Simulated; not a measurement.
C$_{2}$H$_{2}$ClFO$_{2}$: several calculations on one system

**1. Relaxation**

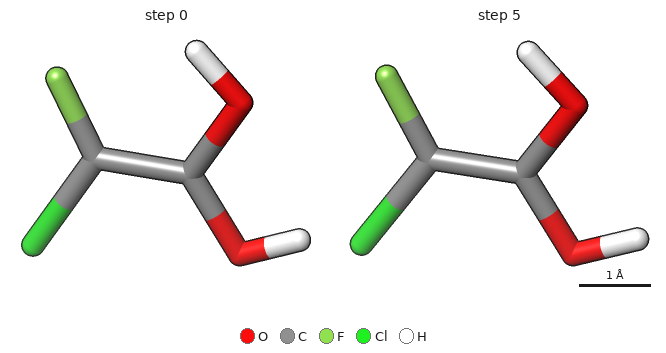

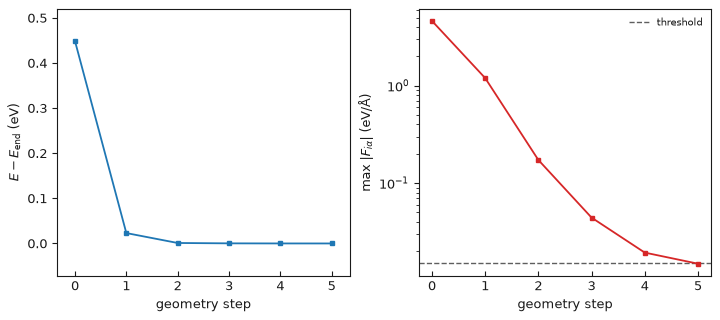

First and last geometry of a relaxation of C2H2ClFO2, with the history of the run. The picture is a stick view, seen at a tilt.

The run was meant to prepare an end point of a later path (torsion) calculation, from a guessed geometry; whether the relaxed structure still is that end point isn't judged here.

Theory: RKS PBE0-D4/STO-3G.

Input file:
```yaml
crystal:
  periodic: [false, false, false]
  atoms:
    - { symbol: O, position_ang: [0.5772, -1.4288, 0.0239] }
    - { symbol: C, position_ang: [-0.2118, -0.2275, 0.1052] }
    - { symbol: O, position_ang: [-1.5078, -0.3734, 0.5912] }
    - { symbol: C, position_ang: [0.3628, 0.9771, -0.2712] }
    - { symbol: F, position_ang: [1.5551, 1.0009, -0.7661] }
    - { symbol: Cl, position_ang: [-0.6066, 2.4487, -0.1638] }
    - { symbol: H, position_ang: [1.4286, -1.1404, -0.3495] }
    - { symbol: H, position_ang: [-1.5054, -1.3137, 0.7746] }
basis:
  gaussian: { orbitals: STO-3G }
hamiltonian:
  xc: pbe0
  dispersion: d4
relax:
  f_tol: 0.015
  max_steps: 40
```

Command:
```bash
dft run input.yaml --threads 1 --pin off --max-ram 2048MiB --backend cpu --events-out ev --progress --plain --runs-dir out
```

Read the history and describe the run.

It converged. The atom that moves furthest after the best rigid fit is H8 (0.078 Å). By element the largest moves are H 0.078 Å, Cl 0.068 Å, F 0.059 Å, O 0.051 Å, C 0.036 Å. Among the contacts that change: C4–F5 1.291 → 1.368 Å, O3–H8 0.958 → 1.021 Å, O1–H7 0.973 → 1.021 Å, C4–Cl6 1.765 → 1.797 Å. Among the angles between lasting bonds that change: F5–C4–Cl6 121.0° → 116.8°, C2–C4–Cl6 118.7° → 122.7°, O1–C2–C4 118.8° → 122.1°. Over 5 geometry steps the energy falls by 0.449 eV. The largest force component goes from 4.6 to 0.015 eV/Å.

Limits of the set-up: STO-3G is a minimal basis, so the numbers are rough.

**2. Relaxation**

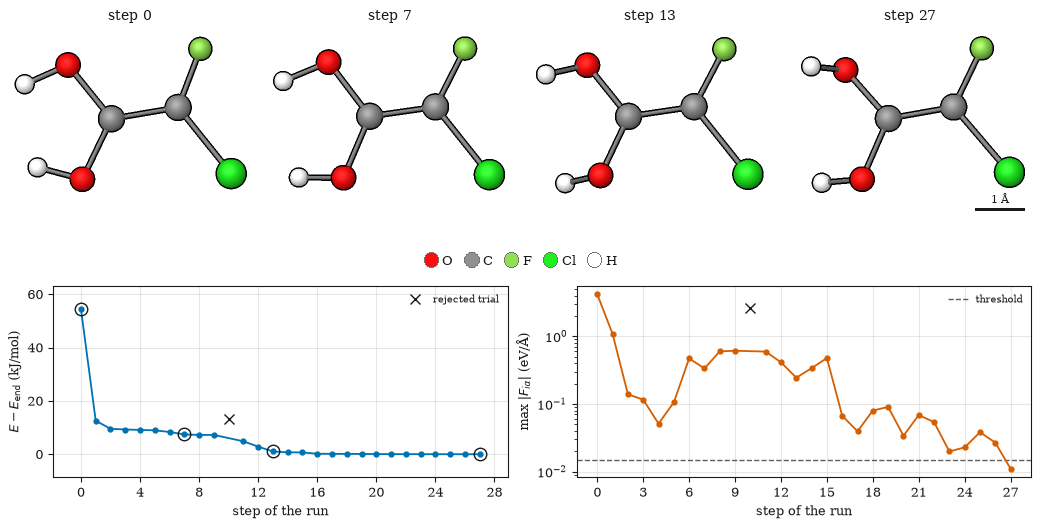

Frames of a relaxation of C$_{2}$H$_{2}$ClFO$_{2}$, marked on the history of the run. The picture is a ball-and-stick view, seen at a tilt.

The run was meant to prepare an end point of a later path (torsion) calculation, from a guessed geometry; whether the relaxed structure still is that end point isn't judged here.

Computed with an electronic-structure code, RKS PBE0-D4/STO-3G.

Input
```yaml
crystal:
  periodic: [false, false, false]
  atoms:
    - { symbol: O, position_ang: [0.5772, -1.4288, 0.0239] }
    - { symbol: C, position_ang: [-0.2118, -0.2275, 0.1052] }
    - { symbol: O, position_ang: [0.40892, 0.94655, -0.31122] }
    - { symbol: C, position_ang: [-1.51981, -0.31544, 0.55717] }
    - { symbol: F, position_ang: [-1.98689, -1.44343, 0.97734] }
    - { symbol: Cl, position_ang: [-2.48568, 1.15952, 0.64919] }
    - { symbol: H, position_ang: [1.4286, -1.1404, -0.3495] }
    - { symbol: H, position_ang: [1.25677, 0.59229, -0.58223] }
basis:
  gaussian: { orbitals: STO-3G }
hamiltonian:
  xc: pbe0
  dispersion: d4
relax:
  f_tol: 0.015
  max_steps: 40
```

Run as
```bash
dft run input.yaml --threads 1 --pin off --max-ram 2048MiB --backend cpu --events-out ev --progress --plain --runs-dir out
```

Question: What happens along the run?

Answer: Over 26 accepted moves (27 points after the start) the energy falls by 54.5 kJ/mol. The largest force component goes from 4.2 to 0.011 eV/Å. The line search rejected the trial step at point 10 of the run, counted from 0. The atom that moves furthest after the best rigid fit is H7 (0.60 Å). By element the largest moves are H 0.60 Å, O 0.30 Å, Cl 0.12 Å, C 0.09 Å, F 0.09 Å. Some distances before and after: O3–H8 0.958 → 1.022 Å, C4–F5 1.291 → 1.354 Å, O1–H7 0.973 → 1.022 Å, C4–Cl6 1.765 → 1.808 Å. Bond angles that change, for instance: F5–C4–Cl6 121.0° → 115.2°, C2–C4–F5 120.2° → 124.6°, O3–C2–C4 124.9° → 121.3°. Among other motions, groups turn about O1–C2 by about 55°, C2–O3 by about 25°. The run took 2.4 min on 1 thread of Intel(R) Xeon(R) Processor @ 2.50GHz (Skylake/Cascade Lake) (shared host), peak memory 0.16 GiB. From step 0 to 7: H8 moves most (0.27 Å), energy −47.0 kJ/mol. From step 7 to 13: H7 moves most (0.29 Å), energy −6.40 kJ/mol. From step 13 to 27: H7 moves most (0.22 Å), energy −1.03 kJ/mol.

Limits of the set-up: STO-3G is a minimal basis, so the numbers are rough.

**3. Path**

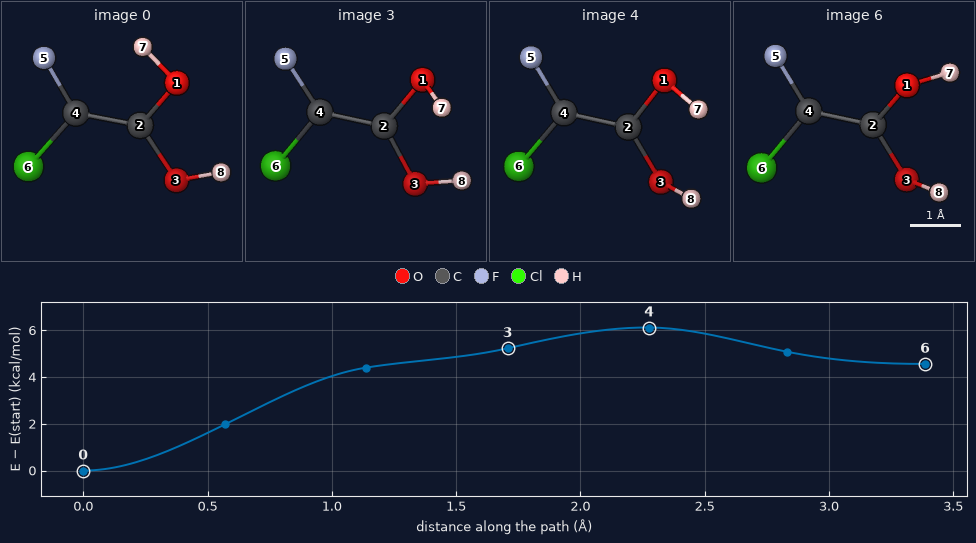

NEB run on C2H2ClFO2. Images are numbered from 0 (start) to 6 (end). A ball-and-stick model, seen at a tilt.

The calculation used an electronic-structure code, RKS PBE0-D4/STO-3G. Run with 5 movable images; climbing image; force threshold 0.03 eV/Å; iteration limit 60; starting path through a guess of the saddle point.

Question: Read off the barrier and say what moves.

Answer: The motion is a rotation about the O1–C2 bond by about 230°, with a turn of about 30° about C2–O3. No bond forms or breaks between the ends. Bond angles that change up to the highest image, for instance: O1–C2–O3 113.6° → 120.6°, C2–C4–F5 120.5° → 124.6°. The highest point, image 4, lies 6.1 kcal/mol above the start and 1.6 kcal/mol above the end; the end is at +4.6 kcal/mol relative to the start. The band is converged.

Limits of the set-up: STO-3G is a minimal basis, so the numbers are rough.

Cost: 5.4 min on 1 thread of Intel(R) Xeon(R) Processor @ 2.50GHz (Skylake/Cascade Lake), with other jobs on the host, peak memory 0.12 GiB.
